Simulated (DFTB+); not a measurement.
**Run report: C$_{3}$H$_{4}$BrSi (charge −1), single-point calculation**

System: C$_{3}$H$_{4}$BrSi, charge −1, SMILES CC#C[SiH-]Br.
Method: GFN1-xTB, R-SCC, dispersion built in (DFTB+ 25.1).

The run did not end well. The geometry comes from this level: GFN2-xTB.

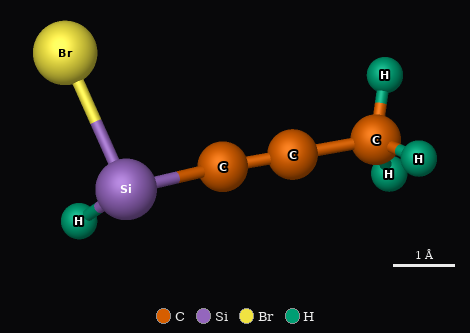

The structure (ball-and-stick view, seen at a tilt). Bond lengths as drawn: Br–Si 2.47 Å, C–C 1.21 to 1.46 Å, C–H 1.09 to 1.10 Å, C–Si 1.86 Å and H–Si 1.50 Å.

Input file (dftb_in.hsd)
```
Geometry = {
  TypeNames = {
    "C" "Si" "Br" "H"
  }
  TypesAndCoordinates [Angstrom] = {
    1 0.306080 -1.631790 -1.017790
    1 0.193700 -0.462530 -0.153860
    1 0.045390 0.492080 0.571440
    2 0.278510 2.006140 1.632520
    3 -0.923160 3.602820 0.179660
    4 1.354960 -1.925250 -1.136860
    4 -0.104750 -1.414840 -2.008000
    4 -0.242380 -2.480590 -0.595670
    4 -0.908340 1.813950 2.528550
  }
}

Hamiltonian = xTB {
  Method = "GFN1-xTB"
  Charge = -1
  SCCTolerance = 0.001
}

Options = {
  WriteResultsTag = Yes
}

InputVersion = 25.1
```

Run on 1 thread of Intel Xeon @ 2.50GHz (Skylake/Cascade Lake), 189 GiB of memory available, shared host.

Run as:
```bash
dftb+ > run.log
```

The program's output
```
|  DFTB+ development version (commit: a23bfb2)

Reading input file 'dftb_in.hsd'
Parser version: 14

--------------------------------------------------------------------------------

Processed input in HSD format written to 'dftb_pin.hsd'

Starting initialization...
--------------------------------------------------------------------------------
WARNING!
-> Dipole printed for a charged system : origin dependent quantity
OpenMP threads:              1
Chosen random seed:          1973932
Current stacksize:           unlimited
Mode:                        Static calculation
Self consistent charges:     Yes
SCC-tolerance:                 0.100000E-02
Max. scc iterations:                    100
Shell resolved Hubbard:      Yes
Spin polarisation:           No
Nr. of up electrons:            14.000000
Nr. of down electrons:          14.000000
Periodic boundaries:         No
Electronic solver:           Relatively robust
Mixer:                       Broyden mixer
Mixing parameter:                  0.200000
Nr. of chrg. vec. in memory:            100
Max. SCC-cycles:                        100
tblite library version:      0.3.0
-> parametrization:          GFN1-xTB
-> repulsion:                Yes
-> dispersion:               Yes
-> halogen bonding:          Yes
-> electrostatics:           Yes
   -> isotropic:             Yes
   -> anisotropic:           No
   -> third-order:           Yes
Electronic temperature:              0.950045E-03 H      0.258520E-01 eV
Initial charges:             Set automatically (system chrg:  -0.100E+01)
Included shells:             C:  s, p
                            Si:  s, p, d
                            Br:  s, p, d
                             H:  s, s2
Extra options:
                             Mulliken analysis

--------------------------------------------------------------------------------

***  Geometry step: 0

 iSCC Total electronic   Diff electronic      SCC error
    1   -0.14548847E+02    0.00000000E+00    0.11462507E+01
    2   -0.14589079E+02   -0.14548847E+02    0.89064613E+00
    3   -0.14593442E+02   -0.40232185E-01    0.46667696E+00
    4   -0.14600627E+02   -0.43631109E-02    0.18339713E+00
    5   -0.14604877E+02   -0.71849995E-02    0.18408882E+00
    6   -0.14607738E+02   -0.42492682E-02    0.19847149E+00
    7   -0.14597983E+02   -0.28612884E-02    0.19275794E+00
    8   -0.14544379E+02    0.97549105E-02    0.13311226E+01
    9   -0.14596108E+02    0.53604369E-01    0.20109316E+00
   10   -0.14602019E+02   -0.51729781E-01    0.17567717E+00
   11   -0.14605651E+02   -0.59103999E-02    0.19029743E+00
   12   -0.14612558E+02   -0.36317242E-02    0.22851154E+00
   13   -0.14602776E+02   -0.69074539E-02    0.17632050E+00
   14   -0.14598166E+02    0.97815364E-02    0.18416621E+00
   15   -0.14624979E+02    0.46103457E-02    0.28895085E+00
   16   -0.14657524E+02   -0.26813074E-01    0.40174859E+00
   17   -0.14643764E+02   -0.32544924E-01    0.36008844E+00
   18   -0.14698339E+02    0.13760484E-01    0.49851944E+00
   19   -0.14657329E+02   -0.54575053E-01    0.40171191E+00
   20   -0.14715720E+02    0.41009261E-01    0.53201552E+00
   21   -0.14680341E+02   -0.58390915E-01    0.46033265E+00
   22   -0.14719354E+02    0.35379697E-01    0.53882683E+00
   23   -0.14703239E+02   -0.39013574E-01    0.50900716E+00
   24   -0.14715744E+02    0.16114903E-01    0.53262328E+00
   25   -0.14714802E+02   -0.12504749E-01    0.53097718E+00
   26   -0.14684754E+02    0.94236196E-03    0.46973551E+00
   27   -0.14660734E+02    0.30047623E-01    0.40913677E+00
   28   -0.14628187E+02    0.24020537E-01    0.29961116E+00
   29   -0.14608911E+02    0.32546773E-01    0.20443883E+00
   30   -0.14601263E+02    0.19276044E-01    0.16820601E+00
   31   -0.14598763E+02    0.76476337E-02    0.17460041E+00
   32   -0.14597926E+02    0.25001362E-02    0.18301247E+00
   33   -0.14597339E+02    0.83650451E-03    0.19136623E+00
   34   -0.14596993E+02    0.58699810E-03    0.19720454E+00
   35   -0.14596924E+02    0.34601824E-03    0.19845012E+00
   36   -0.14597195E+02    0.69708541E-04    0.19379073E+00
   37   -0.14597918E+02   -0.27130016E-03    0.18345771E+00
   38   -0.14599420E+02   -0.72252935E-03    0.17116274E+00
   39   -0.14602984E+02   -0.15023959E-02    0.17375794E+00
   40   -0.14603587E+02   -0.35643383E-02    0.17632196E+00
   41   -0.14603318E+02   -0.60251331E-03    0.17516419E+00
   42   -0.14601534E+02    0.26902992E-03    0.16953290E+00
   43   -0.14598734E+02    0.17837234E-02    0.17650980E+00
   44   -0.14596843E+02    0.28004318E-02    0.20323392E+00
   45   -0.14594700E+02    0.18910442E-02    0.25589023E+00
   46   -0.14588173E+02    0.21422037E-02    0.42336364E+00
   47   -0.14542168E+02    0.65270571E-02    0.17534827E+01
   48   -0.15558652E+03    0.46004963E-01    0.10023554E+02
   49   -0.17836913E+03   -0.14104435E+03    0.12906959E+02
   50   -0.17821422E+03   -0.22782617E+02    0.13123840E+02
   51   -0.17039410E+03    0.15491885E+00    0.17047530E+02
   52   -0.17031106E+03    0.78201119E+01    0.17216603E+02
   53   -0.17041694E+03    0.83043259E-01    0.16990249E+02
   54   -0.17049399E+03   -0.10587523E+00    0.16837089E+02
   55   -0.17049737E+03   -0.77050066E-01    0.16830543E+02
   56   -0.17809608E+03   -0.33883659E-02    0.13358166E+02
   57   -0.18121562E+03   -0.75987113E+01    0.10421925E+02
   58   -0.17608402E+03   -0.31195376E+01    0.10122083E+02
   59   -0.16826449E+03    0.51316023E+01    0.25010514E+02
   60   -0.16855504E+03    0.78195263E+01    0.23274403E+02
   61   -0.17119189E+03   -0.29055047E+00    0.15886696E+02
   62   -0.17913839E+03   -0.26368409E+01    0.12156832E+02
   63   -0.16958671E+03   -0.79465043E+01    0.19559409E+02
   64   -0.17812504E+03    0.95516783E+01    0.98754201E+01
   65   -0.16801634E+03   -0.85383319E+01    0.56931795E+02
   66   -0.16535902E+03    0.10108703E+02    0.15438839E+03
   67   -0.16533884E+03    0.26573180E+01    0.51742217E+03
   68   -0.16535050E+03    0.20180124E-01    0.11039070E+04
   69   -0.16536461E+03   -0.11656264E-01    0.18544252E+04
   70   -0.16538203E+03   -0.14108703E-01    0.27263679E+04
   71   -0.16539899E+03   -0.17425057E-01    0.36954779E+04
   72   -0.16541139E+03   -0.16954847E-01    0.47247546E+04
   73   -0.16541863E+03   -0.12399362E-01    0.57400145E+04
   74   -0.16542248E+03   -0.72470585E-02    0.66358813E+04
   75   -0.16542462E+03   -0.38509882E-02    0.73065083E+04
   76   -0.16542578E+03   -0.21394902E-02    0.76778277E+04
   77   -0.16542594E+03   -0.11595766E-02    0.77226652E+04
   78   -0.16542481E+03   -0.16118927E-03    0.74568155E+04
   79   -0.16542215E+03    0.11394417E-02    0.69263877E+04
   80   -0.16541794E+03    0.26599729E-02    0.61965894E+04
   81   -0.16541219E+03    0.42090306E-02    0.53442322E+04
   82   -0.16540474E+03    0.57419971E-02    0.44501067E+04
   83   -0.16539509E+03    0.74529880E-02    0.35881923E+04
   84   -0.16538263E+03    0.96497611E-02    0.28138875E+04
   85   -0.16536704E+03    0.12463848E-01    0.21568323E+04
   86   -0.16534856E+03    0.15586795E-01    0.16220868E+04
   87   -0.16532724E+03    0.18477563E-01    0.11984320E+04
   88   -0.16530105E+03    0.21320757E-01    0.86874936E+03
   89   -0.16526253E+03    0.26195601E-01    0.61727023E+03
   90   -0.16518251E+03    0.38513911E-01    0.43101413E+03
   91   -0.16386203E+03    0.80021016E-01    0.29143496E+03
   92   -0.16883597E+03    0.13204793E+01    0.28538949E+03
   93   -0.14866721E+03   -0.49739401E+01    0.48878940E+02
   94   -0.16337710E+03    0.20168761E+02    0.19335607E+03
   95   -0.17773008E+03   -0.14709893E+02    0.71473038E+02
   96   -0.16349977E+03   -0.14352972E+02    0.17566270E+03
   97   -0.17351314E+03    0.14230306E+02    0.89253020E+02
   98   -0.16336096E+03   -0.10013369E+02    0.15048543E+03
   99   -0.17790020E+03    0.10152176E+02    0.26608573E+02
  100   -0.16693948E+03   -0.14539232E+02    0.22581795E+03
ERROR!
-> SCC is NOT converged, maximal SCC iterations exceeded
ERROR STOP
```

What the run reported

| quantity | value |
| --- | --- |
| outcome | not converged |
| wall time | 5.7 s |
| peak memory | 0.07 GiB |

Diagnosis

Settings noted for this run: scf_conv. The run did not converge. Its last values aren't those of a finished run.
